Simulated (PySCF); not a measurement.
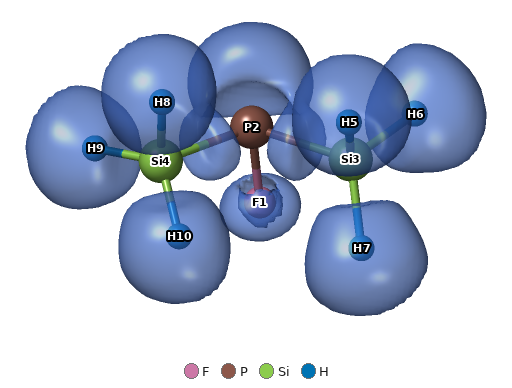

*FH₆PSi₂. Isosurface of the electron localisation function at 0.8 (blue), seen from one side. Core shells and regions of very low density are left out.*

Geometry: GFN2-xTB, normal-mode sample at 300 K.

The calculation used PBE0/pcSseg-1, SCF density, gas phase, non-relativistic (PySCF 2.14.0).

| atom | x (Å) | y (Å) | z (Å) |
| --- | --- | --- | --- |
| F | 0.2890 | -2.0596 | 0.5586 |
| P | -0.0393 | -1.0361 | -0.7480 |
| Si | 1.7155 | 0.3412 | -0.2027 |
| Si | -1.7615 | 0.0679 | 0.0679 |
| H | 1.5147 | 1.8004 | -0.7851 |
| H | 2.8982 | -0.4325 | -1.1808 |
| H | 2.0207 | 0.3934 | 1.4201 |
| H | -1.8998 | 1.1502 | -0.9459 |
| H | -2.9154 | -0.8903 | -0.1354 |
| H | -1.3618 | 0.4743 | 1.4566 |

Describe the localisation domains.

At this value the surface marks out six regions around hydrogen nuclei, one region on P in which the atom's valence shell and bonds are merged and one region wrapped around F (its lone pairs, merged into a ring or cap). Profiles from the grid: P–F (1.69 Å): the ELF peaks at about 0.80 between the atoms, as expected for a shared but strongly polarised pair. Si–P (2.20 Å): the ELF peaks at about 0.95 between the atoms: localised, covalent bonding.

Time and hardware: the PBE0/pcSseg-1 NMR shielding run behind this (10 atoms in its input) needed 12 s on one thread of Arm Neoverse V1, with a peak memory of 0.61 GiB. The host was shared with other jobs, which can slow a run.
